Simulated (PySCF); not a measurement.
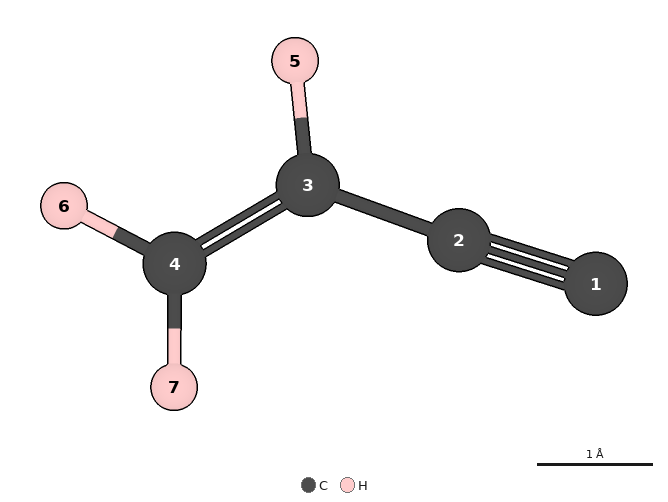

Orthographic view with a scale bar. Charge −1, singlet. The computed structure is the end point of a PBE0-D3(BJ)/def2-SVP optimisation. No frequency run is at hand to confirm it as a minimum.

Reconstruct the coordinates (Å) as seen: x to the right, y up, z towards the viewer, origin at the mean of the atomic positions.

```xyz
7
C4H3
C    2.62  -0.45   0.09
C    1.43  -0.07   0.02
C    0.10   0.41  -0.07
C   -1.06  -0.27   0.04
H   -0.01   1.50  -0.24
H   -2.03   0.23  -0.05
H   -1.06  -1.35   0.21
```

The PBE0-D3(BJ)/def2-SVP geometry optimisation behind this (7 atoms in its input) needed 6.5 s (wall time) on one thread (processor not recorded).
